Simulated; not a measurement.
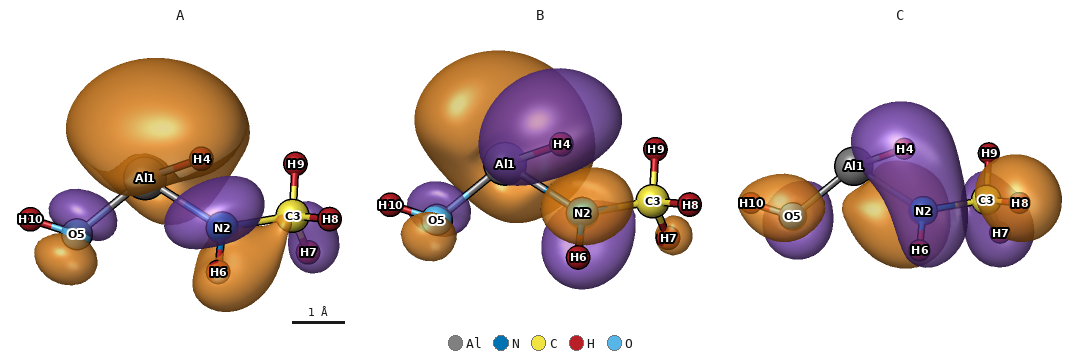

CH$_{6}$AlNO. Three frontier orbitals at ±0.08 Å⁻³ᐟ² (orange and purple are the two phases), in no order.

A transition-state structure; geometry: PBE0-D4/def2-TZVP.

The calculation used RKS PBE0-D4/def2-TZVPP.

The calculation's input:

```
crystal:
  periodic: [false, false, false]
  atoms:
    - {symbol: Al, position_ang: [-0.866120, -0.970264, -0.752785]}
    - {symbol: N, position_ang: [0.429447, 0.042448, 0.169963]}
    - {symbol: C, position_ang: [0.121042, 1.137704, 1.070091]}
    - {symbol: H, position_ang: [-0.274612, -1.146519, 0.816085]}
    - {symbol: O, position_ang: [-0.248772, -1.342256, -2.304959]}
    - {symbol: H, position_ang: [1.425317, -0.007409, -0.043119]}
    - {symbol: H, position_ang: [0.216572, 2.107093, 0.573540]}
    - {symbol: H, position_ang: [0.762462, 1.139373, 1.955542]}
    - {symbol: H, position_ang: [-0.921599, 1.036747, 1.395102]}
    - {symbol: H, position_ang: [-0.643736, -1.996818, -2.879460]}
basis:
  gaussian: {orbitals: def2-TZVPP}
hamiltonian: {xc: pbe0, dispersion: d4}
output: {orbitals: {seedname: orbitals}}
```

Launched as:

```sh
dft run in.yaml --threads 4 --pin off --events-out ev --progress --plain --max-ram 9574MiB
```

Question: Order the three orbitals by energy and name them.

Answer: C is the HOMO−1 (−8.45 eV). By Hirshfeld shares it lies mainly on N2 (about 40 %), O5 (about 10 %), C3 (about 10 %), H4 (about 10 %), Al1 (about 10 %) and H8 (about 5 %). A is the HOMO (−5.29 eV). It lies mainly on Al1 (about 55 %), N2 (about 20 %) and H4 (about 10 %). B is the LUMO (−1.52 eV). It lies mainly on Al1 (about 55 %), H4 (about 20 %) and N2 (about 15 %).

Question: What is the HOMO–LUMO gap?

Answer: 3.77 eV between the orbital energies.

A run of the PBE0-D4/def2-TZVPP calculation behind this (10 atoms in its input) took 6 s (wall time) on 4 threads of Intel Xeon at 2.5 GHz. The host was shared, so the time is rough. The program was a development build.
